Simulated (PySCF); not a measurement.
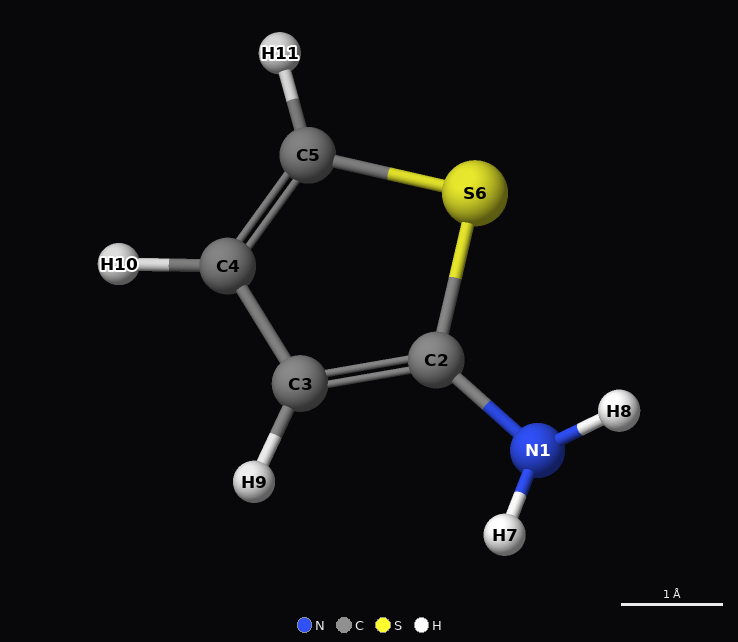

Numbered structure. The computed structure is the end point of a PBE0-D3(BJ)/def2-SVP optimisation. No frequency run is at hand to confirm it as a minimum.

Question: Describe the coordination of atom 2.

Answer: C2 has 3 neighbours (N1 at 1.38, C3 at 1.38, S6 at 1.74 Å); the arrangement is trigonal planar.

Question: How are the neighbours of atom 4 arranged?

Answer: C4 has 3 neighbours (C3 at 1.43, C5 at 1.36, H10 at 1.09 Å); the arrangement is trigonal planar.

Question: What is the geometry at S6?

Answer: S6 has 2 neighbours (C2 at 1.74, C5 at 1.73 Å); the arrangement is bent.

Question: Describe the coordination of atom 5.

Answer: C5 has 3 neighbours (C4 at 1.36, S6 at 1.73, H11 at 1.09 Å); the arrangement is trigonal planar.

Question: What is the dihedral angle C3–C2–S6–C5?

Answer: 0° in size, that is syn (eclipsed).

Run time: the PBE0-D3(BJ)/def2-SVP geometry optimisation behind this (11 atoms in its input) took 91 s of wall time on one thread (processor not recorded).
